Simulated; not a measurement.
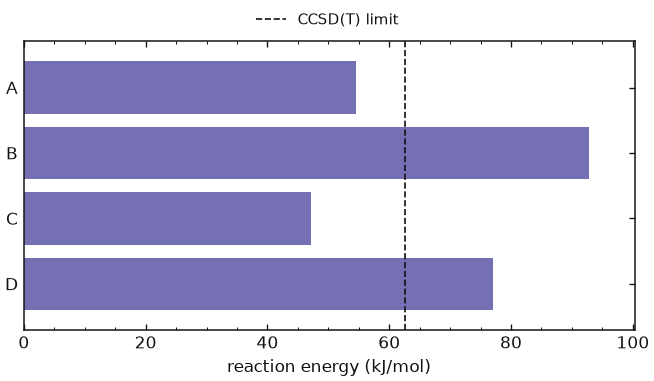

Electronic reaction energy of B₂H₄O (BOB) + CH₆FPSi (C[SiH](F)P) → CH₇BFPSi (BP[SiH](C)F) + BH₃O (BO) (SMILES in brackets) at several levels (functionals in def2-TZVPP unless a basis is named), isolated molecules at PBE0-D4 triple-zeta geometries, minima by their frequencies, no zero-point or thermal terms. The line is frozen-core CCSD(T) at the basis limit (MP2 extrapolated from triple and quadruple zeta, plus CCSD(T) less MP2 in a smaller set).

The letters stand for BHLYP, HF/def2-QZVPP, PBE and r2SCAN. Which is which?

Answer. A: r2SCAN (54.5 kJ/mol); B: HF/def2-QZVPP (92.8 kJ/mol); C: PBE (47.2 kJ/mol); D: BHLYP (77.0 kJ/mol).

Known limits of this run: one conformer of each flexible molecule.
